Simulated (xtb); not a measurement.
# Frequency calculation of C₄N₄Ni (charge −3) (part 1 of 2)

System: C₄N₄Ni, charge −3, multiplicity 2.
Method: GFN2-xTB (xtb 6.7.1).

The geometry was optimised with GFN2-xTB.

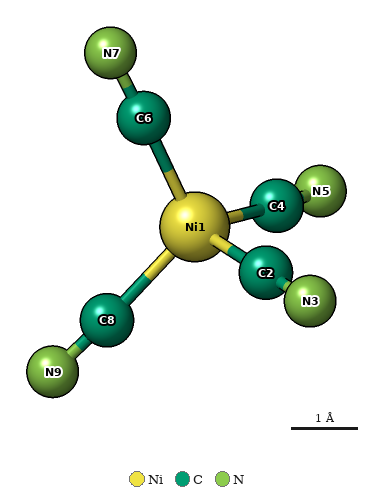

**Figure 1.** The input geometry (ball-and-stick view, seen at a tilt; atoms are numbered from 1 in the order of the input). Sticks mark near contacts.

**Input (struc.xyz)**
```
9
start
Ni    -0.072260    -0.003767    -0.045866
C      1.520339     0.080124     0.964133
N      2.510186     0.131782     1.591538
C     -0.046770     1.639827    -1.160498
N     -0.115386     2.583754    -1.856226
C     -1.524676    -0.032827     1.308540
N     -2.445933    -0.053960     2.036984
C      0.083966    -1.685235    -1.091349
N      0.090545    -2.659688    -1.747235
```

**File input.inp**
```
$chrg -3
$spin 1
$hess
   sccacc=0.05
$end
```

Run on 1 thread of Intel Xeon @ 2.50GHz (Skylake/Cascade Lake), 189 GiB of memory available, shared host.

Run as:
```bash
xtb struc.xyz -I input.inp --gfn 2 --hess --parallel 1 > run.log 2> xtb.err
```

**Log**
```
* xtb version 6.7.1
   ID    Z sym.   atoms
    1   28 Ni     1
    2    6 C      2, 4, 6, 8
    3    7 N      3, 5, 7, 9

           -------------------------------------------------
          |                Calculation Setup                |
           -------------------------------------------------

          program call               : xtb struc.xyz -I input.inp --gfn 2 --hess --parallel 1
          coordinate file            : struc.xyz
          omp threads                :                     1

           -------------------------------------------------
          |                 G F N 2 - x T B                 |
           -------------------------------------------------

      * Hamiltonian:
        H0-scaling (s, p, d)           1.850000    2.230000    2.230000
        zeta-weighting                 0.500000
      * Dispersion:
        s8                             2.700000
        a1                             0.520000
        a2                             5.000000
        s9                             5.000000
      * Repulsion:
        kExp                           1.500000    1.000000
        rExp                           1.000000
      * Coulomb:
        alpha                          2.000000
        third order                    shell-resolved
        anisotropic                    true
        a3                             3.000000
        a5                             4.000000
        cn-shift                       1.200000
        cn-exp                         4.000000
        max-rad                        5.000000

          ...................................................
          :                      SETUP                      :
          :.................................................:
          :  # basis functions                  42          :
          :  # atomic orbitals                  41          :
          :  # shells                           19          :
          :  # electrons                        49          :
          :  max. iterations                   250          :
          :  Hamiltonian                  GFN2-xTB          :
          :  restarted?                      false          :
          :  GBSA solvation                  false          :
          :  PC potential                    false          :
          :  electronic temp.          300.0000000     K    :
          :  accuracy                    1.0000000          :
          :  -> integral cutoff          0.2500000E+02      :
          :  -> integral neglect         0.1000000E-07      :
          :  -> SCF convergence          0.1000000E-05 Eh   :
          :  -> wf. convergence          0.1000000E-03 e    :
          :  Broyden damping             0.4000000          :
          :  net charge                         -3          :
          :  unpaired electrons                  1          :
          ...................................................

 iter      E             dE          RMSdq      gap      omega  full diag
   1    -25.1519125 -0.251519E+02  0.118E+01    4.99       0.0  T
   2    -25.1434089  0.850362E-02  0.995E+00    3.74       1.0  T
   3    -25.4606996 -0.317291E+00  0.514E+00    3.94       1.0  T
   4    -25.5148151 -0.541155E-01  0.202E+00    3.12       1.0  T
   5    -25.5273309 -0.125158E-01  0.879E-01    3.58       1.0  T
   6    -25.5284222 -0.109127E-02  0.417E-01    3.48       1.0  T
   7    -25.5291924 -0.770234E-03  0.212E-01    3.47       1.0  T
   8    -25.5291027  0.897281E-04  0.186E-01    3.51       1.0  T
   9    -25.5292468 -0.144161E-03  0.735E-02    3.47       1.0  T
  10    -25.5292141  0.327501E-04  0.704E-02    3.46       1.0  T
  11    -25.5292583 -0.442556E-04  0.113E-02    3.46       2.9  T
  12    -25.5292582  0.969906E-07  0.689E-03    3.46       4.8  T
  13    -25.5292585 -0.302330E-06  0.362E-03    3.46       9.2  T
  14    -25.5292587 -0.114131E-06  0.188E-04    3.46     177.5  T
  15    -25.5292587 -0.136623E-09  0.199E-05    3.46    1676.8  T

   *** convergence criteria satisfied after 15 iterations ***

         #    Occupation            Energy/Eh            Energy/eV
      -------------------------------------------------------------
         1        2.0000           -0.1482968              -4.0354
       ...           ...                  ...                  ...
        19        2.0000            0.0822256               2.2375
        20        2.0000            0.0822321               2.2376
        21        2.0000            0.1207377               3.2854
        22        2.0000            0.1207392               3.2855
        23        2.0000            0.1296231               3.5272
        24        2.0000            0.1296275               3.5273
        25        1.0000            0.1491496               4.0586 (HOMO)
        26                          0.2763028               7.5186 (LUMO)
        27                          0.2773433               7.5469
        28                          0.2773519               7.5471
        29                          0.2849209               7.7531
        30                          0.2849239               7.7532
       ...                                ...                  ...
        41                          1.4966644              40.7263
      -------------------------------------------------------------
                  HL-Gap            0.1271532 Eh            3.4600 eV
             Fermi-level            0.1762215 Eh            4.7952 eV

 SCC (total)                   0 d,  0 h,  0 min,  0.023 sec
 SCC setup                      ...        0 min,  0.000 sec (  0.800%)
 Dispersion                     ...        0 min,  0.000 sec (  0.432%)
 classical contributions        ...        0 min,  0.000 sec (  0.143%)
 integral evaluation            ...        0 min,  0.003 sec ( 13.916%)
 iterations                     ...        0 min,  0.014 sec ( 58.578%)
 molecular gradient             ...        0 min,  0.006 sec ( 24.612%)
 printout                       ...        0 min,  0.000 sec (  1.395%)

         :::::::::::::::::::::::::::::::::::::::::::::::::::::
         ::                     SUMMARY                     ::
         :::::::::::::::::::::::::::::::::::::::::::::::::::::
         :: total energy             -25.183837663123 Eh    ::
         :: gradient norm              0.000069220881 Eh/a0 ::
         :: HOMO-LUMO gap              3.460014870605 eV    ::
         ::.................................................::
         :: SCC energy               -25.529221060037 Eh    ::
         :: -> isotropic ES            0.800499329977 Eh    ::
         :: -> anisotropic ES          0.029506592174 Eh    ::
         :: -> anisotropic XC          0.038168961537 Eh    ::
         :: -> dispersion             -0.009231170216 Eh    ::
         :: repulsion energy           0.345383396913 Eh    ::
         :: add. restraining           0.000000000000 Eh    ::
         :: total charge              -2.999999999926 e     ::
         :::::::::::::::::::::::::::::::::::::::::::::::::::::

           -------------------------------------------------
          |                Numerical Hessian                |
           -------------------------------------------------
step length          :   0.00500
SCC accuracy         :   0.05000
Hessian scale factor :   1.00000
frozen atoms in %    :   0.00000    0
RMS gradient         :   0.00007
estimated CPU  time      0.02 min

writing file <hessian>.

 projected vibrational frequencies (cm⁻¹)
eigval :       -0.00    -0.00    -0.00     0.00     0.00     0.00
eigval :       62.59    62.65    85.02    89.74    89.80   258.22
eigval :      258.28   276.47   285.26   295.06   295.11   362.30
eigval :      369.13   369.23   373.92   385.15   385.19  2134.66
eigval :     2134.75  2135.32  2159.44
           -------------------------------------------------
          |                Property Printout                |
           -------------------------------------------------

    * Orbital Energies and Occupations

         #    Occupation            Energy/Eh            Energy/eV
      -------------------------------------------------------------
         1        2.0000           -0.1482967              -4.0354
       ...           ...                  ...                  ...
        13        2.0000            0.0255643               0.6956
        14        2.0000            0.0273888               0.7453
        15        2.0000            0.0273929               0.7454
        16        2.0000            0.0278607               0.7581
        17        2.0000            0.0633033               1.7226
        18        2.0000            0.0815517               2.2191
        19        2.0000            0.0822256               2.2375
        20        2.0000            0.0822320               2.2376
        21        2.0000            0.1207377               3.2854
        22        2.0000            0.1207392               3.2855
        23        2.0000            0.1296231               3.5272
        24        2.0000            0.1296275               3.5273
        25        1.0000            0.1491496               4.0586 (HOMO)
        26                          0.2763028               7.5186 (LUMO)
        27                          0.2773433               7.5469
        28                          0.2773519               7.5471
        29                          0.2849208               7.7531
        30                          0.2849238               7.7532
        31                          0.2860087               7.7827
        32                          0.2882116               7.8426
        33                          0.2882145               7.8427
        34                          0.9496313              25.8408
        35                          1.0676067              29.0511
        36                          1.0677273              29.0543
       ...                                ...                  ...
        41                          1.4966643              40.7263
      -------------------------------------------------------------
                  HL-Gap            0.1271531 Eh            3.4600 eV
             Fermi-level            0.1762215 Eh            4.7952 eV

     #   Z          covCN         q      C6AA      α(0)
     1  28 Ni       3.368    -1.318   213.501    30.149
     2   6 C        1.779     0.170    27.126     8.419
     3   7 N        0.911    -0.552    34.956     8.551
     4   6 C        1.744     0.132    28.055     8.568
     5   7 N        0.911    -0.565    35.387     8.604
     6   6 C        1.744     0.132    28.056     8.568
     7   7 N        0.911    -0.565    35.386     8.604
     8   6 C        1.744     0.132    28.056     8.568
     9   7 N        0.911    -0.565    35.387     8.604

 Mol. C6AA /au·bohr⁶  :       3488.071237
 Mol. C8AA /au·bohr⁸  :     126695.215484
 Mol. α(0) /au        :         98.633844

Wiberg/Mayer (AO) data.
largest (>0.10) Wiberg bond orders for each atom
```
